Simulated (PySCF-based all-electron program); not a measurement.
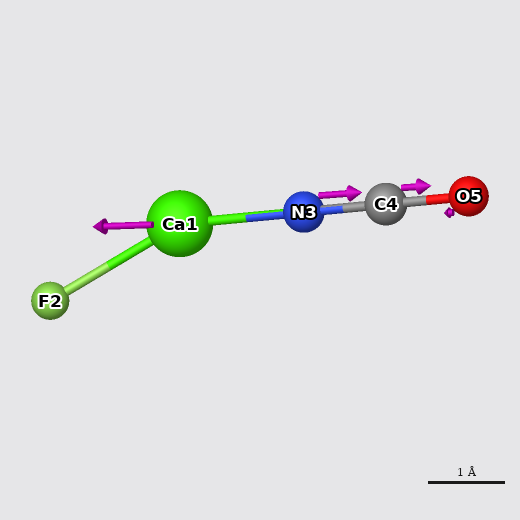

Arrows show the forces on the atoms, 0.1 Å of arrow for 1 eV/Å; forces under a tenth of the largest aren't drawn. Level of theory: PBE, all-electron, scalar-relativistic (Koelling-Harmon), large uncontracted Gaussian sets (PySCF-based all-electron program).

On which atom is the force largest, and how large is it?

On Ca1: 8.84 eV/Å.

Which bond do the forces act along most?

Ca1–N3, now 1.800 Å: the forces push its atoms apart, so a first step downhill lengthens it.

List the force components in the frame of the picture (x right, y up, z towards the viewer), in eV/Å.

```tsv
atom	Fx	Fy	Fz
Ca1	−7.95	−0.29	−3.85
F2	−0.29	−0.33	0.06
N3	5.63	0.42	2.59
C4	3.86	0.27	1.78
O5	−1.25	−0.08	−0.58
```
